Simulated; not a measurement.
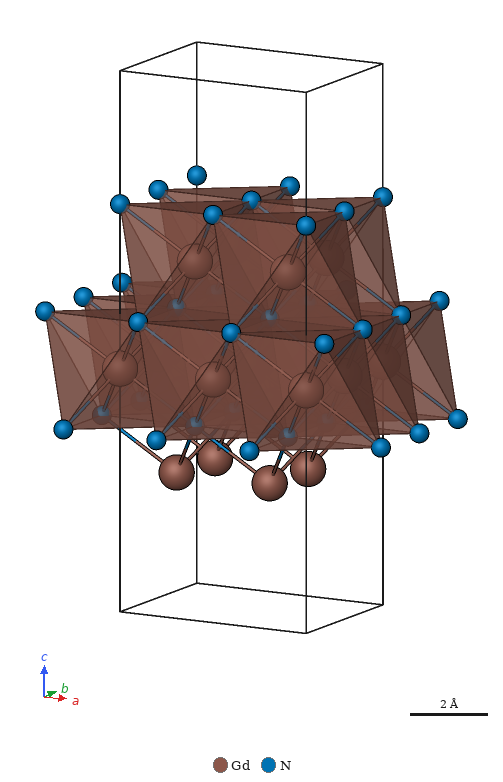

Fig. 1: The input geometry (polyhedral view of the 2 × 2 repeat of the cell, with the vacuum cut short, seen slightly off an axis; polyhedra are completed across the faces of the cell). An atom can appear more than once, as a periodic image.

**Geometry relaxation of GdN (part 1 of 4)**

The run: geometry relaxation of GdN (slab, 6 atoms in the cell). Method and program: DFT, PBE, plane waves, PAW, Ueff = 1 eV on Gd f, spin-polarised.

The input holds or restrains some coordinates. Forces given for the steps count only the free coordinates. Figures and captions count atoms from 1; the log counts them from 0 in places.

**What the program printed**
```
Gd: projections on atomic orbitals take those of the free atom [Kr 4d10] 4f7 5s2 5p6 5d1 6s2, of charge +0.00 (hamiltonian.pseudopotentials.projection_atoms); the dataset's partial waves leave at most 2.5e-4 of an orbital's norm unspanned inside its sphere
N: projections on atomic orbitals take those of the free atom [He] 2s2 2p3, of charge +0.00 (hamiltonian.pseudopotentials.projection_atoms); the dataset's partial waves leave at most 9.3e-9 of an orbital's norm unspanned inside its sphere
Engine: dft, x86_64-unknown-linux-gnu
Pseudopotentials: kind: paw
Pseudopotential: Gd, paw, valence charge 18, recommended cutoff 420 eV (normal), Gd.paw
Pseudopotential: N, paw, valence charge 5, recommended cutoff 420 eV (normal), N.paw
Functional definition: PBE
  parameter kappa = 0.804
  parameter beta = 0.06672455060314922
  exchange = pbe_x(kappa = kappa, mu = beta*pi^2/3)
  correlation = pbe_c(beta = beta)
Crystal: 6 atoms, lattice volume = 260.280 Å³
Basis set: ecut = 420 eV, 5031 PW (Γ), exchange–correlation on 48×48×324 points (8 copies of the dense FFT grid, shifted against one another)
Bands: 55, of which v1, the nominal top of the filled ones, is band 35 counted from 1 (34 counted from 0)
Symmetry: 6 space group operations
k-points: 12 of 81 (time reversal used)
Non-local potential: Gd, projectors of the file, l = 0: 3, l = 1: 2, l = 2: 2, l = 3: 3
Non-local potential: N, projectors of the file, l = 0: 2, l = 1: 2, l = 2: 1
PAW form: soft (Blöchl's): semilocal exchange-correlation on the pseudo side does not see the compensation charge
PAW one-centre angular grid: Gd, 590 points (default); XC on 64 Gauss nodes
PAW one-centre angular grid: N, 110 points (default); XC on 64 Gauss nodes
Initial density: superposition of atomic densities (neutral atoms: chi_scale 0, normalization atom)
Starting moments: Σ|m| = 22.65 μB on 3 of 6 sites
Initial wavefunctions: pseudopotential atomic-orbital guess
Functional: x = pbe(κ = 0.804, μ = 0.2195149727645171), c = pbe(β = 0.06672455060314922)
```

Run time: the run behind this (6 atoms in its input) took 2 min (wall time) on 4 threads of Intel Xeon at 2.7 GHz, with a peak memory of 0.87 GiB. The command was `dft run input.yaml --threads 4 --pin off --max-ram 10240MiB --backend cpu --events-out ev --progress --plain --runs-dir out`. The host was shared, and the program was a development build.
